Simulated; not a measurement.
# States layer by layer in 1T-TiTe₂ monolayer

The density of states of 1T-TiTe₂ monolayer, projected onto the atoms of each layer (PBE-D3(BJ), 12 × 12 k-points in the plane). Symbols along the top name the layers, the dashed line is the Fermi level. The brightest or darkest 1 % of values share one colour.

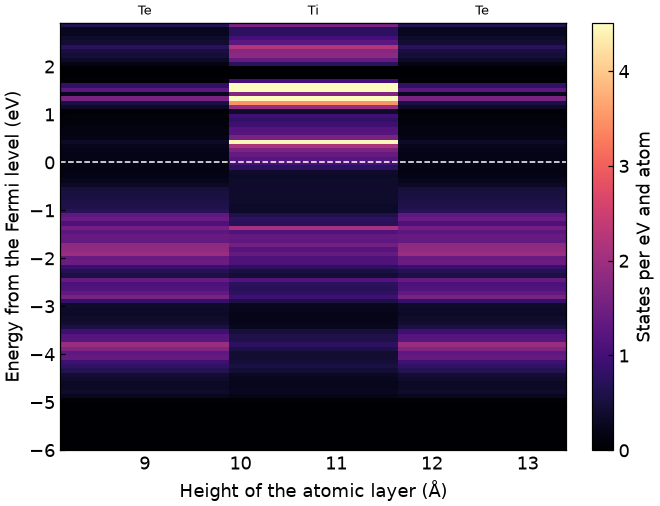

Within 1 eV of the Fermi level the Ti layer at 10.8 Å has the most states, 1.02 per eV and atom, and the Te layers at 9.0 and 12.5 Å the fewest, 0.27. Only some of the empty bands were computed, so the map stops below the last of them and may lack states near its top. Spin–orbit coupling is left out.

Measured cost: 20 s on 4 threads of Arm Neoverse N1, shared host (SCF, bands and DOS, PBE-D3(BJ), TiTe2, 3 atoms, k-mesh 12×12×1, cutoff 420 eV).
